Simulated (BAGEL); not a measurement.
# CH3F (fluoromethane) at HF/STO-3G (density fitting with qzvpp-jkfit)

Aim: the electronic atomisation energy of CH3F (fluoromethane) at HF/STO-3G (density fitting with qzvpp-jkfit), from 4 runs. 

The results are computed with BAGEL 1.2.2.

19 further runs of the same task are left out: 6 that didn't finish, 13 set aside as unsound or not needed.

### 1 Starting point

CH3F: 5 atoms, total charge 0, spin state singlet. As SMILES, `CF`. Geometry: relaxed at PBE0-D4/def2-TZVP.

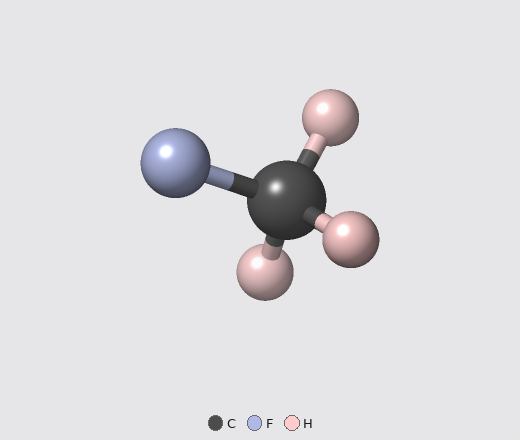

Viewed from a chosen angle; carbon dark grey, fluorine light blue, hydrogen pink.

### 2 A single-point energy at HF/STO-3G (density fitting with qzvpp-jkfit)

The input, calc.json:

```json
{ "bagel": [

{
  "title": "molecule",
  "basis": "sto-3g",
  "df_basis": "qzvpp-jkfit",
  "angstrom": true,
  "geometry": [
    { "atom": "C", "xyz": [   -0.050700,    0.032900,    0.007800 ] },
    { "atom": "F", "xyz": [    1.094100,   -0.710500,   -0.168600 ] },
    { "atom": "H", "xyz": [   -0.918700,   -0.626900,   -0.058000 ] },
    { "atom": "H", "xyz": [   -0.104800,    0.796000,   -0.772000 ] },
    { "atom": "H", "xyz": [   -0.019800,    0.508500,    0.990700 ] }
  ]
},
{ "title": "hf" },
{ "title": "print", "file": "orbitals.molden", "orbitals": true }

]}
```

Started as:

```bash
$ BAGEL_NUM_THREADS=1 BAGEL calc.json > calc.out
```

Log:

```text
* using 1 threads per process

  ===============================================================
  ===============================================================

  *** Geometry ***

  { "atom" : "C", "xyz" : [     -0.095809,      0.062172,      0.014740 ] },
  { "atom" : "F", "xyz" : [      2.067549,     -1.342650,     -0.318608 ] },
  { "atom" : "H", "xyz" : [     -1.736091,     -1.184669,     -0.109604 ] },
  { "atom" : "H", "xyz" : [     -0.198043,      1.504222,     -1.458869 ] },
  { "atom" : "H", "xyz" : [     -0.037417,      0.960926,      1.872152 ] },

  Number of auxiliary basis functions:      206

  Since a DF basis is specified, we compute 2- and 3-index integrals:
    o Being stored without compression. Storage requirement is 0.000 GB

  Number of basis functions:       13
  Number of electrons      :       18

    * METHOD: MOLECULE                             0.03

  *** RHF ***

  === Nuclear Repulsion ===
    37.4512500556

      * DIIS with orbital gradients will be used.

  === RHF iteration (sto-3g) ===
      0       -137.11221816          0.03144202           0.00
      1       -137.16562234          0.00672682           0.00
      2       -137.16834050          0.00171782           0.00
      3       -137.16862340          0.00018206           0.00
      4       -137.16862714          0.00002961           0.00
      5       -137.16862720          0.00000115           0.00
      6       -137.16862720          0.00000018           0.00
      7       -137.16862720          0.00000001           0.00
    * SCF iteration converged.

    * Permanent dipole moment:
           (    0.375807,    -0.244034,    -0.057904) a.u.

    * METHOD: HF                                   0.03

    * METHOD: PRINT                                0.00

  ===============================================================
```

Wall time 0.24 s (1 thread of AMD EPYC 7B13 (Zen 3), shared host).

### 3 The C atom

The input, calc.json:

```json
{ "bagel" : [

{
  "title" : "molecule",
  "basis" : "sto-3g",
  "df_basis" : "qzvpp-jkfit",
  "angstrom" : true,
  "geometry" : [
    { "atom" : "C", "xyz" : [       0.000000,       0.000000,       0.000000 ] }
  ]
},

{
  "title" : "uhf",
  "nopen" : 2
},

{
  "title" : "print",
  "file" : "orbitals.molden",
  "orbitals" : true
}

]}
```

Started as:

```bash
$ BAGEL_NUM_THREADS=1 BAGEL calc.json > calc.out
```

Log:

```text
* using 1 threads per process

  ===============================================================
  ===============================================================

  *** Geometry ***

  { "atom" : "C", "xyz" : [      0.000000,      0.000000,      0.000000 ] },

  Number of auxiliary basis functions:       75

  Since a DF basis is specified, we compute 2- and 3-index integrals:
    o Being stored without compression. Storage requirement is 0.000 GB

  Number of basis functions:        5
  Number of electrons      :        6

    * METHOD: MOLECULE                             0.01

  *** Open-shell HF ***

  === Nuclear Repulsion ===
     0.0000000000

      * DIIS with orbital gradients will be used.

  === UHF iteration (sto-3g) ===
      0        -37.19852448          0.00000000           0.00
    * SCF iteration converged.

    * S^2 (UHF) is 2.0000

    * Permanent dipole moment:
           (    0.000000,     0.000000,    -0.000000) a.u.

    * METHOD: UHF                                  0.01

    * METHOD: PRINT                                0.00

  ===============================================================
```

Wall time 0.2 s (1 thread of AMD EPYC 7B13 (Zen 3), shared host).

### 4 The F atom, same level

The input, hf.json:

```json
{ "bagel" : [

{
  "title" : "molecule",
  "basis" : "sto-3g",
  "df_basis" : "qzvpp-jkfit",
  "angstrom" : true,
  "geometry" : [
    { "atom" : "F", "xyz" : [    0.000000,    0.000000,    0.000000 ] }
  ]
},
{ "title" : "uhf", "nopen" : 1 },
{ "title" : "print", "file" : "orbitals.molden", "orbitals" : true }

]}
```

Run the same way, it converges to -97.98659 Eh (log not shown).

### 5 The H atom, same level

The input, calc.json:

```json
{ "bagel" : [

{
  "title" : "molecule",
  "basis" : "sto-3g",
  "df_basis" : "qzvpp-jkfit",
  "angstrom" : true,
  "geometry" : [
    { "atom" : "H", "xyz" : [    0.000000,    0.000000,    0.000000 ] }
  ]
},
{
  "title" : "uhf",
  "charge" : 0,
  "nopen" : 1
},
{
  "title" : "print",
  "file" : "orbitals.molden",
  "orbitals" : true
}

]}
```

Run the same way, it converges to -0.46658 Eh (log not shown).

### 6 Results

At HF/STO-3G (density fitting with qzvpp-jkfit):

| quantity | value |
| --- | --- |
| molecule: total energy | -137.16863 Eh |
| molecule: dipole moment | 1.15 D |
| molecule: HOMO energy | -11.33 eV |
| molecule: LUMO energy | 16.28 eV |
| molecule: HOMO–LUMO gap | 27.61 eV |
| C atom: total energy | -37.19852 Eh |
| C atom: dipole moment | 0.00 D |
| C atom: ⟨S²⟩ | 2.000 |
| F atom: total energy | -97.98659 Eh |
| F atom: dipole moment | 0.00 D |
| F atom: ⟨S²⟩ | 0.750 |
| H atom: total energy | -0.46658 Eh |
| H atom: dipole moment | 0.00 D |
| H atom: ⟨S²⟩ | 0.750 |
| electronic atomisation energy | 15.885 eV |

In words: Taking the molecule apart into free atoms costs 15.89 eV (1533 kJ/mol), before zero-point energy and without spin-orbit coupling. Hartree–Fock lacks the correlation of the bonding pairs, which as a rule makes this value much too low; in minimal bases other errors can mask that. In a minimal basis such a difference can be off by several eV, whatever the method.
